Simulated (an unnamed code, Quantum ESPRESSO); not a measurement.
# blue phosphorene, 1 layer, rectangular cell: the energy at a withheld member of a series

How the rows were computed: Quantum ESPRESSO 7.5, PBE, GBRV ultrasoft. Cell and atoms are first relaxed; each strained cell is then held, the other axis too, and the atoms relax in it. A periodic run with 15 Å of vacuum in the starting cell gives the vacuum levels, and bands follow along a path. The series steps strain along the first axis. Energies count from the lowest.

| strain along the first axis | energy (eV) |
| --- | --- |
| -4 % | 0.0808 |
| -3 % | 0.0445 |
| -2 % | 0.0195 |
| -1 % | 0.0049 |
| 0 % | 0.0000 |
| 1 % | 0.0042 |
| 2 % | 0.0167 |
| 4 % | 0.0644 |

One more run was made and is withheld. What is the energy at 3 %?

By hand: The rows at 2 % and 4 % give a slope of (0.0644 − (0.0167))/(4 − (2)) = 0.02385, so a straight line gives 0.0406 eV. A parabola through these and the row at 1 % gives 0.0368 eV.

**Check.** 0.0370 eV. The line misses by +0.0036 and the parabola by −0.0002 eV. The parabola does better.

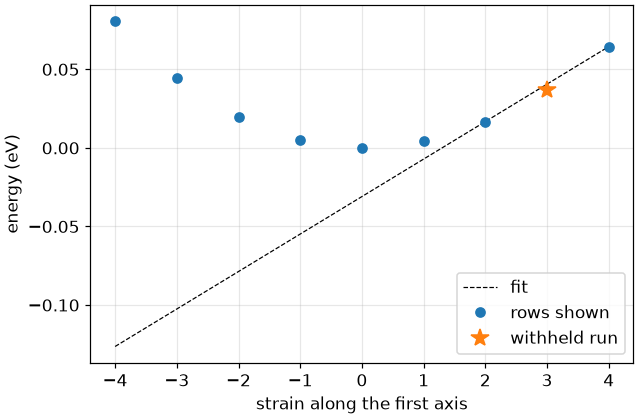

The rows shown, the fit and the withheld run.

**Limits.** Semilocal gaps are too small; the 1×1 cell can't ripple over many cells under compression as a free sheet would. No spin-orbit coupling.

Measured cost of this study's runs, whether or not they are used above (PBE, P, 4 atoms), all on 4 MPI ranks of Arm Neoverse V1, shared host:

| program | run | k-mesh | cutoff | runs | wall time |
| --- | --- | --- | --- | --- | --- |
| Quantum ESPRESSO's pw.x | relaxation of atoms | 10×6×1 | 50 Ry | 9 | 39 s to 2.1 min each |
| Quantum ESPRESSO's pw.x | SCF | 10×6×1 | 40 Ry | 9 | 20 to 25 s each |
| Quantum ESPRESSO's pp.x | post-processing | – | – | 9 | 0.87 to 0.93 s each |
| Quantum ESPRESSO's pw.x | bands at fixed density | – | 40 Ry | 9 | 55 to 61 s each |

Each time is that of one step. Some steps read the files of earlier runs, which need not all be listed here.
